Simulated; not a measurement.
C2H4F3Si (SMILES [CH2]C[Si](F)(F)F) (doublet)

Input file:

```
crystal:
  periodic: [false, false, false]
  atoms:
    - {symbol: C, position_ang: [-0.872934, 0.924971, -1.159985]}
    - {symbol: C, position_ang: [0.332627, 0.188954, -1.612990]}
    - {symbol: F, position_ang: [-0.632130, -2.305918, -0.610199]}
    - {symbol: F, position_ang: [1.913932, -2.131825, -0.985933]}
    - {symbol: F, position_ang: [0.815112, -0.887640, 0.988435]}
    - {symbol: Si, position_ang: [0.613715, -1.298116, -0.548612]}
    - {symbol: H, position_ang: [-1.864966, 0.629939, -1.507632]}
    - {symbol: H, position_ang: [-0.804776, 1.653506, -0.349654]}
    - {symbol: H, position_ang: [0.239385, -0.167415, -2.653554]}
    - {symbol: H, position_ang: [1.245775, 0.806795, -1.558218]}
basis:
  gaussian:
    orbitals: def2-SVPD
magnetization:
  spin_polarized: true
  initial_magnetization: 1
hamiltonian:
  xc: {name: PBE0}
output: {forces: true, orbitals: {seedname: orbitals}}
```

Run with:

```sh
dft run input.yaml --threads 2 --pin off --max-ram 4350MiB --events-out events.jsonl --progress --plain --runs-dir runs
```

Geometry: PBE0-D3(BJ)/def2-SVP.

Level of theory: isolated molecule in a Gaussian basis; Kohn-Sham density functional theory, functional PBE0.

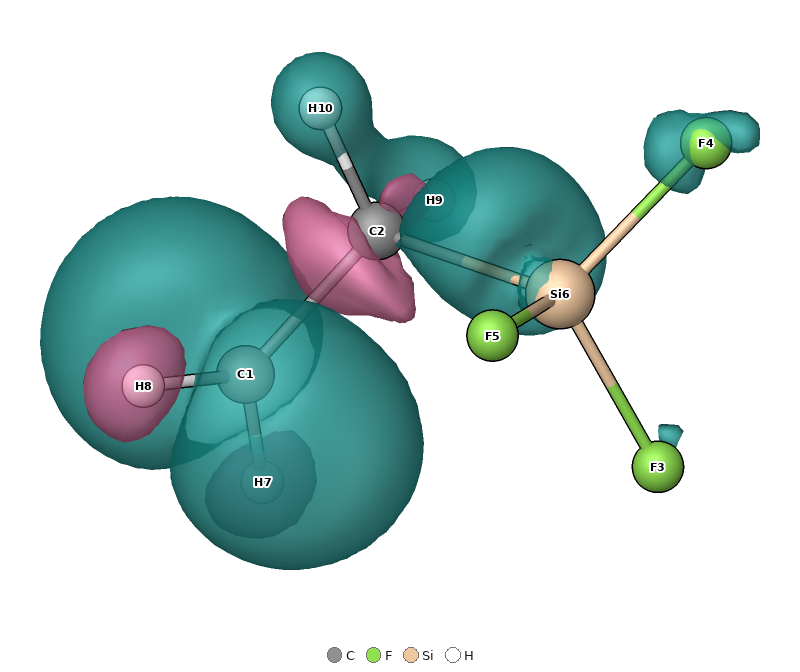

Figure 1. Isosurfaces of the spin density (α minus β) at +0.015 (teal) and −0.015 e/Å³ (pink), seen at a tilt.

> Describe the spin distribution.

The unpaired spin (1 electron) lies mostly on C1 (about 0.7), in electrons by Hirshfeld's partition.

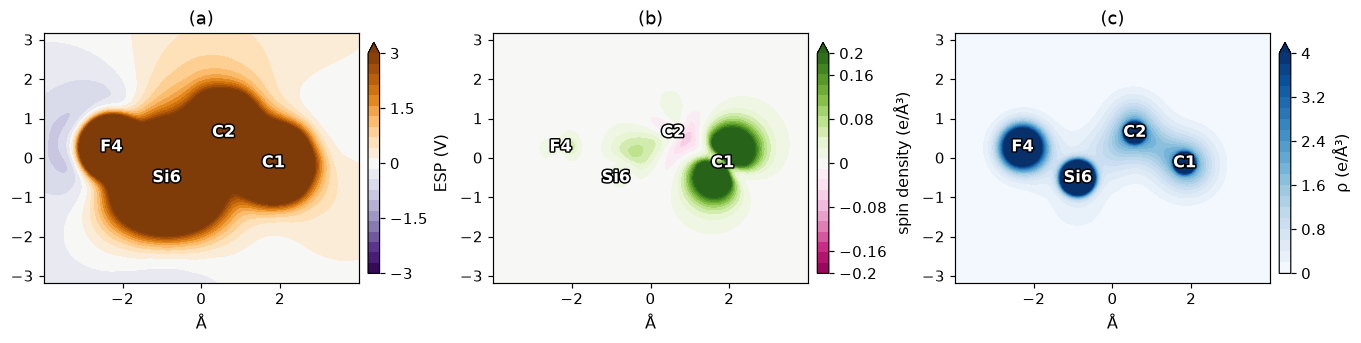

Figure 2. (a) electrostatic potential; (b) spin density; (c) electron density on the plane of atoms C2, Si6 and F4.

> Interpret the plot.

- The section cuts through C, F and Si sites.
- C–C (1.48 Å): the density is about 1.7 e/Å³ at the midpoint.
- Si–F (1.61 Å): ρ at the midpoint is about 1.1 e/Å³.
- C–Si (1.85 Å): ρ is about 1 e/Å³ halfway.
- Outside the dense part of the molecule the potential is most negative (−0.8 V) near F4.

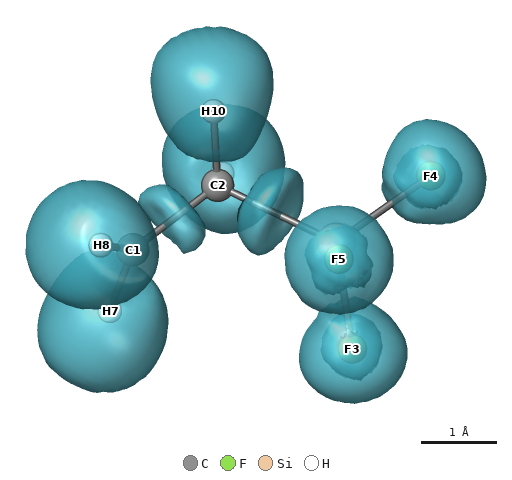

Figure 3. Isosurface of the ELF at 0.8 (cyan), seen at a tilt. Core shells and regions of very low density are left out.

> Describe the localisation domains.

The ELF exceeds this value in one region between bonded C–C atoms (shared pairs), one region between bonded C–Si atoms (shared pairs), four regions around hydrogen nuclei and three regions wrapped around F (its lone pairs, merged into a ring or cap). Along the contacts the grid gives the following. C–C (1.48 Å): the ELF peaks at about 0.95 between the atoms, as expected for localised, covalent bonding. Si–F (1.60 Å): the ELF peaks at about 0.85 in the valence shell of F, 0.6 Å from its nucleus, and is about 0.50 at the midpoint.

The run behind this (10 atoms in its input) took 11 s of wall time on 2 threads of Arm Neoverse V1. The host was shared, so the time is rough. The program was a development build.
